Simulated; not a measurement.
**Run report: C$_{2}$H$_{7}$BFN, geometry relaxation**

The run: geometry relaxation of C$_{2}$H$_{7}$BFN. Method and program: UHF/def2-SVP.

The input holds or restrains some coordinates. It belongs to a series of runs on one base structure; here: pulled along the bonds that form and break, towards end B. Figures and captions count atoms from 1; the log counts them from 0 in places.

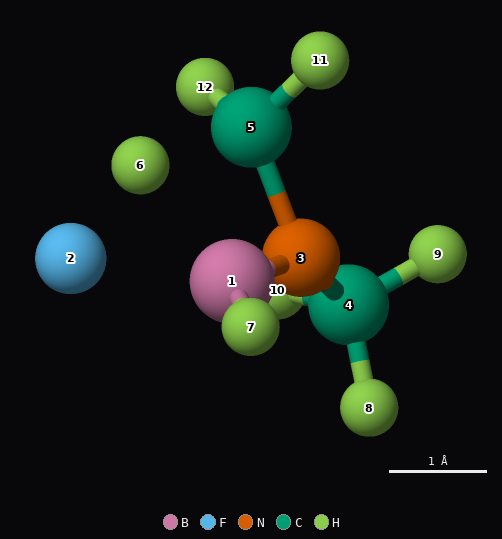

The starting structure (ball-and-stick view, seen at an oblique angle; atoms are numbered from 1 in the order of the input). Bond lengths as drawn: B–H 1.16 Å, B–N 1.37 Å, C–H 1.08 to 1.10 Å and C–N 1.43 to 1.46 Å.

Input file:
```yaml
crystal:
  periodic: [false, false, false]
  atoms:
    - { symbol: B, position_ang: [-0.312, -0.7646, -1.0443] }
    - { symbol: F, position_ang: [1.1937, -1.4435, -1.3748] }
    - { symbol: "N", position_ang: [-0.4123, -0.0141, 0.0973] }
    - { symbol: C, position_ang: [-0.6383, 0.0254, 1.5095] }
    - { symbol: C, position_ang: [0.5739, 0.8059, -0.5926] }
    - { symbol: H, position_ang: [1.1101, -0.2326, -1.3498] }
    - { symbol: H, position_ang: [-1.0274, -1.2056, -1.8437] }
    - { symbol: H, position_ang: [-1.3397, -0.7593, 1.7825] }
    - { symbol: H, position_ang: [-1.0635, 0.9906, 1.7933] }
    - { symbol: H, position_ang: [0.2943, -0.1248, 2.0685] }
    - { symbol: H, position_ang: [0.1704, 1.6947, -1.0661] }
    - { symbol: H, position_ang: [1.4508, 1.0279, 0.0204] }
magnetization:
  spin_polarized: true
basis:
  gaussian: { orbitals: def2-SVP }
hamiltonian:
  xc: hf
relax:
  f_tol: 0.15
  max_steps: 25
  restrain:
    - { distance: [5, 1], at: 0.88, k: 30.0 }
    - { distance: [0, 4], at: 1.6, k: 30.0 }
    - { distance: [0, 1], at: 2.71, k: 30.0 }
    - { distance: [5, 4], at: 2.37, k: 30.0 }
```

Launched with:
```bash
dft run input.yaml --threads 2 --pin off --max-ram 3072MiB --backend cpu --events-out ev --progress --plain --runs-dir out
```

What the program printed:
```
The last accepted step is kept in [file] (removed where the run ends without a failure and the disk answers)
Engine: dft, x86_64-unknown-linux-gnu
Functional definition: HF
  exchange = exact_x
  correlation = 0
1183 factors; integrals over basis functions are off by at most 3.1e-4 eV
mean field evaluation 1: about -7020.3455 eV, gradient 2.4e1 eV
mean field evaluation 2: about -7020.3473 eV, gradient 2.4e1 eV
mean field evaluation 4: about -7023.1503 eV, gradient 2.8e0 eV
mean field evaluation 8: about -7023.1939 eV, gradient 1.1e-2 eV
mean field -7023.19390668 eV, -258.0976155787 hartree, gradient 2.9e-5 eV, S^2 0.000000; 0 other end points of the search recorded, 0 dependent functions left out
the calculation of the forces begins
reference -7023.19390668 eV, -258.0976155787 hartree; 20, 20 occupied and 85, 85 virtual orbitals, 1183 factors
relax step   1: F+E_penalty+E_count = -7023.19390668 eV  Δ(F+E_penalty+E_count) = +0.000e0 eV  max|allowed force component| = 3.146e0 eV/Å  E_restraint = 32.78558538 eV  max|allowed force component, restraints' pulls added| = 2.872e1 eV/Å  Δτ_max = 0.0000 Å  (34 SCF iters, accepted)
  distance H 5 - F 1 = 1.2140 Å
  distance B 0 - C 4 = 1.8588 Å
  distance B 0 - F 1 = 1.6844 Å
  distance H 5 - C 4 = 1.3926 Å
these checks for a lower state are left out or cut short: starts, cluster_reference, orbital_swaps, neighbouring_geometries, increment
1183 factors; integrals over basis functions are off by at most 4.9e-4 eV
mean field evaluation 16: about -7022.7146 eV, gradient 3.1e-5 eV
mean field -7022.71456333 eV, -258.0800000354 hartree, gradient 3.1e-5 eV, S^2 0.000000; 0 other end points of the search recorded, 0 dependent functions left out
[... from here on the field's lines of each further geometry are left out, up to the last ...]
relax step   2: F+E_penalty+E_count = -7022.71456333 eV  Δ(F+E_penalty+E_count) = +4.793e-1 eV  max|allowed force component| = 2.214e0 eV/Å  E_restraint = 16.79934479 eV  max|allowed force component, restraints' pulls added| = 2.361e1 eV/Å  Δτ_max = 0.1948 Å  (34 SCF iters, accepted)
relax step   3: F+E_penalty+E_count = -7023.00366200 eV  Δ(F+E_penalty+E_count) = -2.891e-1 eV  max|allowed force component| = 3.296e0 eV/Å  E_restraint = 6.54974973 eV  max|allowed force component, restraints' pulls added| = 1.370e1 eV/Å  Δτ_max = 0.1949 Å  (34 SCF iters, accepted)
relax step   4: F+E_penalty+E_count = -7023.24869311 eV  Δ(F+E_penalty+E_count) = -2.450e-1 eV  max|allowed force component| = 2.948e0 eV/Å  E_restraint = 1.36351781 eV  max|allowed force component, restraints' pulls added| = 6.461e0 eV/Å  Δτ_max = 0.1947 Å  (35 SCF iters, accepted)
relax step   5: F+E_penalty+E_count = -7024.13623331 eV  Δ(F+E_penalty+E_count) = -8.875e-1 eV  max|allowed force component| = 1.939e0 eV/Å  E_restraint = 0.05381174 eV  max|allowed force component, restraints' pulls added| = 2.245e0 eV/Å  Δτ_max = 0.1910 Å  (34 SCF iters, accepted)
relax step   6: F+E_penalty+E_count = -7024.25891497 eV  Δ(F+E_penalty+E_count) = -1.227e-1 eV  max|allowed force component| = 1.409e0 eV/Å  E_restraint = 0.03776930 eV  max|allowed force component, restraints' pulls added| = 1.460e0 eV/Å  Δτ_max = 0.1716 Å  (34 SCF iters, accepted)
relax step   7: F+E_penalty+E_count = -7024.44519872 eV  Δ(F+E_penalty+E_count) = -1.863e-1 eV  max|allowed force component| = 9.238e-1 eV/Å  E_restraint = 0.02742157 eV  max|allowed force component, restraints' pulls added| = 1.771e0 eV/Å  Δτ_max = 0.1924 Å  (33 SCF iters, accepted)
relax step   8: F+E_penalty+E_count = -7024.50475049 eV  Δ(F+E_penalty+E_count) = -5.955e-2 eV  max|allowed force component| = 4.846e-1 eV/Å  E_restraint = 0.00768376 eV  max|allowed force component, restraints' pulls added| = 2.632e-1 eV/Å  Δτ_max = 0.1997 Å  (34 SCF iters, accepted)
relax step   9: F+E_penalty+E_count = -7024.50675358 eV  Δ(F+E_penalty+E_count) = -2.003e-3 eV  max|allowed force component| = 7.790e-1 eV/Å  E_restraint = 0.00549137 eV  max|allowed force component, restraints' pulls added| = 2.795e-1 eV/Å  Δτ_max = 0.0766 Å  (28 SCF iters, accepted)
relax step  10: F+E_penalty+E_count = -7024.50699194 eV  Δ(F+E_penalty+E_count) = -2.384e-4 eV  max|allowed force component| = 5.783e-1 eV/Å  E_restraint = 0.00689135 eV  max|allowed force component, restraints' pulls added| = 2.333e-1 eV/Å  Δτ_max = 0.0825 Å  (35 SCF iters, rejected (line search))
the calculation of the forces begins
reference -7024.51071540 eV, -258.1460074065 hartree; 20, 20 occupied and 85, 85 virtual orbitals, 1183 factors
relax step  11: F+E_penalty+E_count = -7024.51071540 eV  Δ(F+E_penalty+E_count) = -3.962e-3 eV  max|allowed force component| = 6.510e-1 eV/Å  E_restraint = 0.00629953 eV  max|allowed force component, restraints' pulls added| = 9.393e-2 eV/Å  Δτ_max = 0.0413 Å  (27 SCF iters, accepted)
```

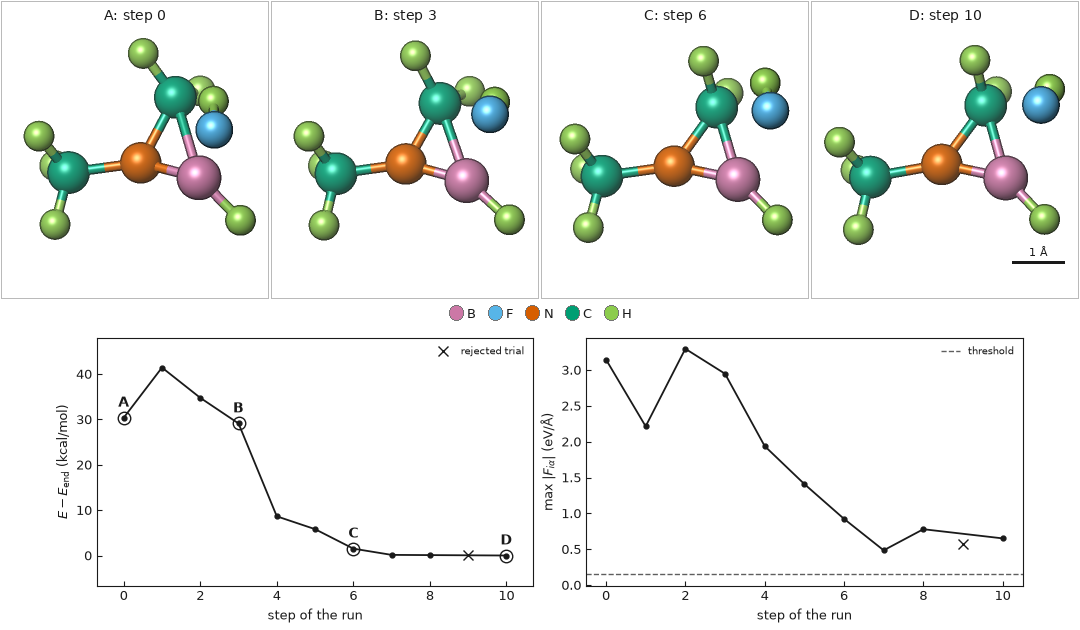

Frames of the restrained relaxation (ball-and-stick view, seen at a tilt) above the curves, on which the letters mark them (the first geometry is step 0 here and step 1 in the log).

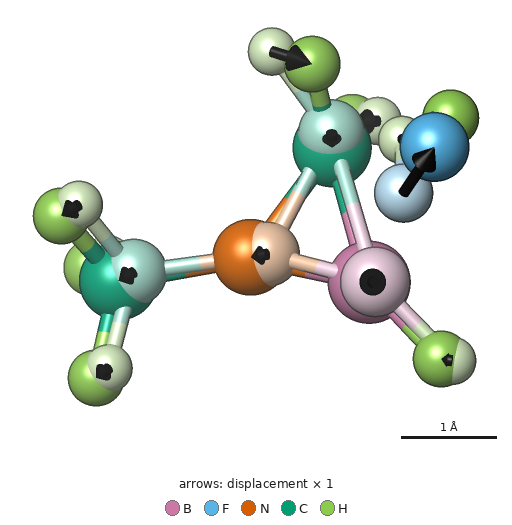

Start (faint) and end (solid) with the displacements as black arrows, at true length (ball-and-stick view, seen at a tilt). The two geometries are laid on each other by the best rigid fit. H6 moves most after the best rigid fit: 0.88 Å. By element the largest moves are H 0.88 Å, F 0.72 Å, B 0.42 Å, C 0.22 Å, N 0.20 Å. Among the contacts that change: F2–H6 1.214 → 0.896 Å, B1–C5 1.859 → 1.590 Å, B1–N3 1.370 → 1.334 Å, B1–H7 1.160 → 1.183 Å. New bonds form: F2–H6 (1.21 → 0.90 Å). Among the angles that change: B1–N3–C5 82.2° → 69.4°, C5–B1–H7 141.5° → 154.1°, B1–C5–H12 133.7° → 123.2°. After 10 geometry steps the energy has fallen by 30.4 kcal/mol. Largest force component: 3.1 eV/Å at the start, 0.65 eV/Å at the end. The line search rejected the trial step at point 9 (counted from 0) and went back. (Atoms are counted from 1 in the order of the input.)

```
  distance H 5 - F 1 = 0.8964 Å
  distance B 0 - C 4 = 1.5895 Å
  distance B 0 - F 1 = 2.7163 Å
  distance H 5 - C 4 = 2.3710 Å
1183 factors; integrals over basis functions are off by at most 1.0e-3 eV
mean field -7024.51071540 eV, -258.1460074065 hartree, gradient 2.7e-5 eV, S^2 0.000000; 1 other end points of the search recorded, 0 dependent functions left out
the calculation of the forces begins
reference -7024.51071540 eV, -258.1460074065 hartree; 20, 20 occupied and 85, 85 virtual orbitals, 1183 factors
Total energy: -7024.51071540 eV, -258.1460074065 hartree
Atom 0 at    -0.528754    -0.413356    -0.975633 Å, force    -0.013161     0.323134     0.121856 eV/Å
Atom 1 at     1.816310    -1.577375    -1.699592 Å, force     0.296069    -0.651044     0.023329 eV/Å
Atom 2 at    -0.486380     0.055753     0.271914 Å, force     0.016145    -0.007552     0.006287 eV/Å
Atom 3 at    -0.776761     0.088961     1.667889 Å, force     0.008069    -0.001308     0.040198 eV/Å
Atom 4 at     0.380086     0.834150    -0.595625 Å, force    -0.143839    -0.147109    -0.060245 eV/Å
Atom 5 at     1.652860    -0.711694    -1.865307 Å, force    -0.098169     0.524488    -0.108805 eV/Å
Atom 6 at    -1.019642    -1.182772    -1.728595 Å, force    -0.002111    -0.002057    -0.013054 eV/Å
Atom 7 at    -1.501967    -0.686843     1.911646 Å, force     0.014599     0.007517    -0.014298 eV/Å
Atom 8 at    -1.191659     1.056926     1.957070 Å, force    -0.002855     0.005154    -0.003048 eV/Å
Atom 9 at     0.127671    -0.082642     2.257273 Å, force    -0.021151     0.006189    -0.008300 eV/Å
Atom 10 at     0.074374     1.862401    -0.800720 Å, force    -0.009604    -0.047592     0.001347 eV/Å
Atom 11 at     1.453862     0.756490    -0.400120 Å, force    -0.043994    -0.009820     0.014732 eV/Å
Dipole moment:    -0.169909     0.343366     0.234507 e Å
```

Trajectory as extended XYZ (Å, eV, eV/Å), 11 frames, from step=1 to step=11:
```
12
Properties=species:S:1:pos:R:3:forces:R:3 step=1 energy=-7023.19391
B    -0.3120   -0.7646   -1.0443    1.3303  -0.5044   0.9849
F     1.1937   -1.4435   -1.3748   -1.0554  -1.3441   0.1261
N    -0.4123   -0.0141    0.0973    0.2216   0.0719  -0.0810
C    -0.6383    0.0254    1.5095   -0.1759  -0.0232  -0.1712
C     0.5739    0.8059   -0.5926    0.2267  -1.1231  -0.9044
H     1.1101   -0.2326   -1.3498   -0.0667   3.1455   0.6372
H    -1.0274   -1.2056   -1.8437   -0.4592  -0.1986  -0.6002
H    -1.3397   -0.7593    1.7825   -0.0428  -0.0156   0.1073
H    -1.0635    0.9906    1.7933    0.0059  -0.0578   0.0997
H     0.2943   -0.1248    2.0685   -0.1140   0.0124  -0.0531
H     0.1704    1.6947   -1.0661    0.0196   0.2182   0.0112
H     1.4508    1.0279    0.0204    0.1099  -0.1814  -0.1566
12
Properties=species:S:1:pos:R:3:forces:R:3 step=2 energy=-7022.71456
B    -0.3980   -0.6618   -1.0180    0.6342   0.7642  -0.3540
F     1.3448   -1.4884   -1.4090   -0.2994   2.1124  -0.2123
N    -0.4363    0.0066    0.1250   -0.2278   0.5999   1.2132
C    -0.6423    0.0245    1.5194   -0.6795   0.0379   0.5397
C     0.4974    0.8602   -0.5301    1.0301  -2.2138  -1.6457
H     1.1817   -0.3865   -1.4454    0.6430  -1.6450   0.4921
H    -1.0404   -1.1991   -1.8432    0.0997  -0.1899  -0.0874
H    -1.3417   -0.7605    1.7851   -0.1060  -0.1000   0.2510
H    -1.0641    0.9906    1.7971   -0.0218  -0.0226   0.2852
H     0.2938   -0.1252    2.0686   -0.0657  -0.0029  -0.0869
H     0.1601    1.7120   -1.0676   -0.6764   1.1039   0.1469
H     1.4449    1.0276    0.0182   -0.3303  -0.4441  -0.5419
12
Properties=species:S:1:pos:R:3:forces:R:3 step=3 energy=-7023.00366
B    -0.4969   -0.5422   -0.9931    0.5002  -0.1425  -2.9742
F     1.4739   -1.4978   -1.4493    0.0139   1.6007  -0.3526
N    -0.4504    0.0225    0.1528   -1.0471   1.2218   3.2957
C    -0.6493    0.0241    1.5305   -0.8117   0.0837   1.1458
C     0.4296    0.8932   -0.4900    2.3392  -1.9589  -1.9136
H     1.2612   -0.5515   -1.5120    1.0625  -1.8221   0.1787
H    -1.0372   -1.1998   -1.8396    0.3304   0.1926   0.5350
H    -1.3437   -0.7623    1.7889   -0.2033  -0.2050   0.3667
H    -1.0647    0.9909    1.8015   -0.0830   0.0559   0.4664
H     0.2931   -0.1254    2.0678   -0.0797   0.0009  -0.0693
H     0.1471    1.7284   -1.0655   -1.1018   1.6182   0.2979
H     1.4373    1.0197    0.0082   -0.9196  -0.6453  -0.9766
12
Properties=species:S:1:pos:R:3:forces:R:3 step=4 energy=-7023.24869
B    -0.5845   -0.4248   -0.9942    1.2416  -0.6520  -2.6116
F     1.6025   -1.5385   -1.4968    1.0466  -2.9478   0.1149
N    -0.4748    0.0494    0.1947   -1.5606   0.6684   1.9108
C    -0.6643    0.0266    1.5599   -0.5687   0.1141   1.3269
C     0.3750    0.9079   -0.4818    2.7109  -1.2458  -2.1175
H     1.3693   -0.7002   -1.5761   -0.3781   2.7701  -0.2476
H    -1.0247   -1.1887   -1.8239    0.1609   0.5137   0.6674
H    -1.3510   -0.7679    1.8018   -0.2728  -0.2231   0.4823
H    -1.0689    0.9946    1.8201   -0.2144   0.1791   0.7915
H     0.2908   -0.1259    2.0695   -0.0897  -0.0020   0.1219
H     0.1182    1.7669   -1.0513   -1.0741   1.4882   0.7223
H     1.4124    1.0006   -0.0216   -1.0016  -0.6630  -1.1612
12
Properties=species:S:1:pos:R:3:forces:R:3 step=5 energy=-7024.13623
B    -0.5846   -0.3670   -1.0315    1.3780   0.5253   0.2263
F     1.7231   -1.6514   -1.5294    0.6174  -1.9387   0.2071
N    -0.5099    0.0858    0.2095   -1.2652  -0.1879   0.3541
C    -0.7001    0.0452    1.6021   -0.0168   0.0502   0.2805
C     0.3464    0.9008   -0.5523    0.8646   0.2011  -1.5255
H     1.5067   -0.8061   -1.6476   -0.2973   1.9068  -0.2796
H    -0.9960   -1.1438   -1.8047   -0.2447  -0.1481  -0.1711
H    -1.3716   -0.7686    1.8505   -0.1656  -0.0099   0.2467
H    -1.1015    1.0054    1.9083   -0.1871   0.0517   0.5202
H     0.2660   -0.1162    2.0911   -0.1318   0.0247   0.1428
H     0.0294    1.8882   -0.9334   -0.0858  -0.1612   0.8659
H     1.3921    0.9277   -0.1624   -0.4657  -0.3141  -0.8674
12
Properties=species:S:1:pos:R:3:forces:R:3 step=6 energy=-7024.25892
B    -0.6049   -0.3857   -1.0144    1.2493   0.2657  -0.1610
F     1.7101   -1.6293   -1.6033    0.2562  -0.5160  -0.0211
N    -0.5266    0.0798    0.2215   -1.0362  -0.1392   0.5017
C    -0.7190    0.0600    1.6174    0.0237   0.0336   0.2186
C     0.3444    0.8680   -0.5592    0.6448   0.2401  -1.4092
H     1.6611   -0.7328   -1.6632   -0.0679   0.4096  -0.0296
H    -1.0399   -1.1686   -1.7861   -0.1267   0.0811   0.0391
H    -1.4060   -0.7381    1.8765   -0.1512  -0.0006   0.2165
H    -1.1042    1.0290    1.9193   -0.1693   0.0520   0.4504
H     0.2424   -0.1140    2.1112   -0.1270   0.0259   0.1313
H     0.0422    1.8686   -0.9177   -0.0200  -0.2061   0.7631
H     1.4006    0.8630   -0.2017   -0.4756  -0.2461  -0.6999
12
Properties=species:S:1:pos:R:3:forces:R:3 step=7 energy=-7024.44520
B    -0.5816   -0.3879   -1.0154    0.1441   0.2442  -0.1900
F     1.7201   -1.6462   -1.7057    0.2941   0.6717   0.1135
N    -0.5432    0.0861    0.2292   -0.2123  -0.2674   0.5285
C    -0.7453    0.0783    1.6414    0.2098  -0.0735  -0.0788
C     0.3273    0.8536   -0.6127    0.1657   0.9238  -0.3864
H     1.8110   -0.7411   -1.5991   -0.1414  -0.7919  -0.1948
H    -1.0520   -1.1597   -1.7831   -0.0071   0.0779   0.0857
H    -1.4306   -0.7199    1.9149   -0.0890   0.0035   0.0284
H    -1.1413    1.0355    1.9771   -0.0924   0.0503   0.0810
H     0.2094   -0.0937    2.1495   -0.0982   0.0210   0.0426
H     0.0113    1.9104   -0.8190    0.4149  -0.9232   0.1702
H     1.4150    0.7846   -0.3768   -0.5883   0.0635  -0.2000
12
Properties=species:S:1:pos:R:3:forces:R:3 step=8 energy=-7024.50475
B    -0.5411   -0.4056   -0.9921   -0.1035   0.3566   0.1573
F     1.7962   -1.6052   -1.6795    0.2263  -0.4846   0.0009
N    -0.5061    0.0627    0.2580    0.1680  -0.0049  -0.1446
C    -0.7629    0.0790    1.6578    0.0207  -0.0279   0.1525
C     0.3545    0.8499   -0.6081   -0.0009  -0.0974  -0.0828
H     1.7110   -0.7153   -1.7700   -0.0508   0.3724  -0.0861
H    -1.0370   -1.1780   -1.7401    0.0391   0.0196  -0.0171
H    -1.5036   -0.6806    1.9084    0.0427   0.0027  -0.0162
H    -1.1473    1.0520    1.9678   -0.0083   0.0318   0.0296
H     0.1534   -0.1224    2.2237   -0.1031   0.0167  -0.0329
H     0.0456    1.8825   -0.8055    0.0151  -0.1825   0.0051
H     1.4372    0.7808   -0.4202   -0.2452  -0.0028   0.0343
12
Properties=species:S:1:pos:R:3:forces:R:3 step=9 energy=-7024.50675
B    -0.5400   -0.4142   -0.9834   -0.0270   0.3273   0.1367
F     1.8111   -1.5766   -1.6867    0.2983  -0.7790   0.0436
N    -0.5054    0.0618    0.2627    0.0628  -0.0466  -0.0273
C    -0.7720    0.0878    1.6629    0.0061  -0.0062   0.0527
C     0.3700    0.8319   -0.6032   -0.1263  -0.0162   0.0114
H     1.6857   -0.7044   -1.8414   -0.1126   0.6413  -0.1256
H    -1.0322   -1.1875   -1.7324    0.0202   0.0102  -0.0144
H    -1.5022   -0.6802    1.9149    0.0043   0.0004  -0.0162
H    -1.1690    1.0588    1.9645   -0.0115   0.0169   0.0109
H     0.1404   -0.0992    2.2361   -0.0299   0.0103  -0.0173
H     0.0709    1.8652   -0.8034    0.0008  -0.1186  -0.0246
H     1.4425    0.7565   -0.3905   -0.0851  -0.0398  -0.0298
12
Properties=species:S:1:pos:R:3:forces:R:3 step=10 energy=-7024.50699 accepted=F
B    -0.5307   -0.4027   -0.9700    0.1256   0.2085   0.1217
F     1.7863   -1.5994   -1.7313    0.2753  -0.5783  -0.0039
N    -0.4523    0.0484    0.2856   -0.2333  -0.0908  -0.1529
C    -0.7796    0.0909    1.6740    0.0704   0.0107   0.0581
C     0.3896    0.8373   -0.5938   -0.1485  -0.1463  -0.0542
H     1.6540   -0.7209   -1.8576   -0.0757   0.4565  -0.0861
H    -1.0092   -1.1742   -1.7383   -0.0290   0.1366   0.1400
H    -1.4778   -0.7112    1.9113    0.0128   0.0073  -0.0282
H    -1.2412    1.0439    1.9457    0.0185  -0.0064  -0.0459
H     0.1159   -0.0380    2.2858   -0.0066   0.0071   0.0160
H     0.0785    1.8654   -0.7867   -0.0208  -0.0066   0.0079
H     1.4666    0.7604   -0.4245    0.0114   0.0015   0.0275
12
Properties=species:S:1:pos:R:3:forces:R:3 step=11 energy=-7024.51072
B    -0.5288   -0.4134   -0.9756   -0.0132   0.3231   0.1219
F     1.8163   -1.5774   -1.6996    0.2961  -0.6510   0.0233
N    -0.4864    0.0558    0.2719    0.0161  -0.0076   0.0063
C    -0.7768    0.0890    1.6679    0.0081  -0.0013   0.0402
C     0.3801    0.8341   -0.5956   -0.1438  -0.1471  -0.0602
H     1.6529   -0.7117   -1.8653   -0.0982   0.5245  -0.1088
H    -1.0196   -1.1828   -1.7286   -0.0021  -0.0021  -0.0131
H    -1.5020   -0.6868    1.9116    0.0146   0.0075  -0.0143
H    -1.1917    1.0569    1.9571   -0.0029   0.0052  -0.0030
H     0.1277   -0.0826    2.2573   -0.0212   0.0062  -0.0083
H     0.0744    1.8624   -0.8007   -0.0096  -0.0476   0.0013
H     1.4539    0.7565   -0.4001   -0.0440  -0.0098   0.0147
```

Key numbers:

```tsv
quantity	value
outcome	converged under the restraints of the input
total energy	−7024.5107 eV
mean-field energy	−7024.5107 eV
largest force (length of the vector) at the end, held atoms and coordinates included	0.716 eV/Å
hardware	2 threads of AMD EPYC (Zen 5), 16 GiB of memory available, shared host
wall time	8.9 s (CPU time 17 s)
peak memory	0.27 GiB
```
